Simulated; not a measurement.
# La on the Ti(0001) surface

La atoms on one face of a Ti(0001) slab of four planes, one for every four atoms of the outermost plane. The atoms were relaxed with PBE. Deeper planes are drawn paler.

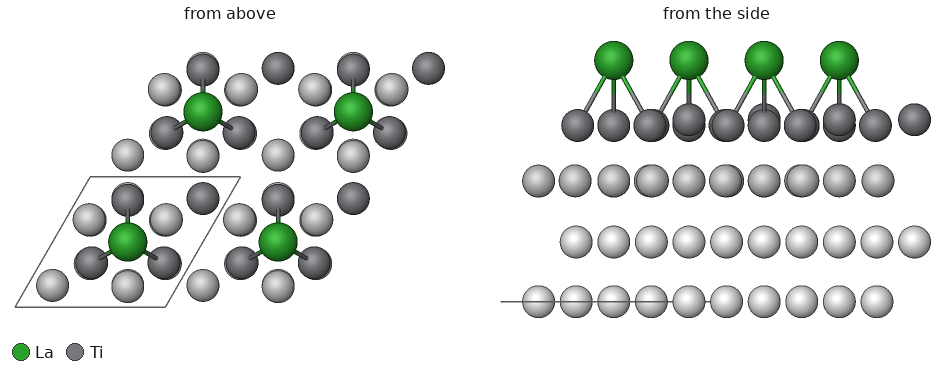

Each La sits in a hollow between three atoms, 2.50 Å above the outermost plane of Ti, with La–Ti distances of 3.03 Å. No atom of the second plane lies below it, which makes it the fcc hollow. Whether another site would be lower in energy isn't told by this run.

Cost of the run (relaxation of atoms and DOS, PBE, LaTi16, 17 atoms, k-mesh 6×6×1, cutoff 420 eV): 4.1 min of wall time on 4 threads of Arm Neoverse V1, shared host.
